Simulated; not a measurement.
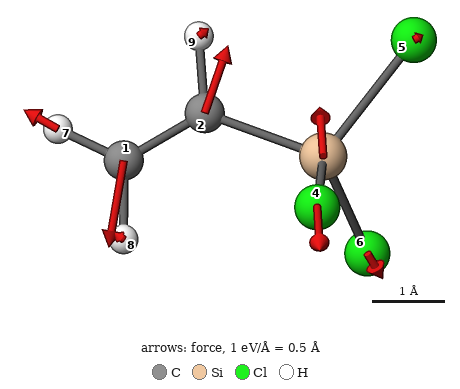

Starting geometry of C2H3Cl3Si (coarse preliminary run) with the computed forces as red arrows. Style: ball-and-stick. Shown at a tilt.

The start comes from a force field.

Method: RKS PBE-D4/def2-SVP.

Input
```yaml
crystal:
  periodic: [false, false, false]
  atoms:
    - {symbol: C, position_ang: [-0.534100, -0.104600, 1.511800]}
    - {symbol: C, position_ang: [0.381000, -0.103400, 0.570400]}
    - {symbol: Si, position_ang: [0.184200, 0.068000, -1.237500]}
    - {symbol: Cl, position_ang: [-0.914200, -1.403500, -1.902700]}
    - {symbol: Cl, position_ang: [2.059000, -0.094900, -2.073500]}
    - {symbol: Cl, position_ang: [-0.590900, 1.894400, -1.631200]}
    - {symbol: H, position_ang: [-0.315500, -0.172700, 2.558200]}
    - {symbol: H, position_ang: [-1.593000, 0.104400, 1.245200]}
    - {symbol: H, position_ang: [1.412000, -0.234000, 0.942100]}
basis:
  gaussian: {orbitals: def2-SVP}
hamiltonian: {xc: pbe, dispersion: d4}
relax: {f_tol: 0.03, max_steps: 200}
```

Command:
```bash
dft run in.yaml --threads 4 --pin off --events-out ev --progress --plain --max-ram 10444MiB
```

Q: What follows when this structure is relaxed?

A: It isn't relaxed: the largest force vector, on Cl4, is 2.71 eV/Å. The final displacements have little in common with the starting forces (cosine between the two patterns −0.03). After 17 accepted moves (20 points after the start) the energy has fallen by 38.5 kJ/mol. The largest force component goes from 2.4 to 0.004 eV/Å. The line search rejected the trial steps at points 13, 16, 19 of the run, counted from 0. H8 moves most after the best rigid fit: 1.12 Å. Largest moves by element: H 1.12 Å, Cl 0.69 Å, C 0.35 Å, Si 0.10 Å. Near-neighbour distances that change, for instance: Si3–Cl4 1.953 → 2.069 Å, Si3–Cl6 2.023 → 2.068 Å, C1–C2 1.313 → 1.347 Å, C1–H7 1.071 → 1.103 Å. Bond angles that change, for instance: C1–C2–Si3 129.4° → 123.6°, C1–C2–H9 114.2° → 119.8°, Cl4–Si3–Cl6 113.5° → 108.9°. Among other motions, groups turn about C2–Si3 by about 60°. Cost: 24 s on 4 threads of Arm Neoverse V2, with other jobs on the host.
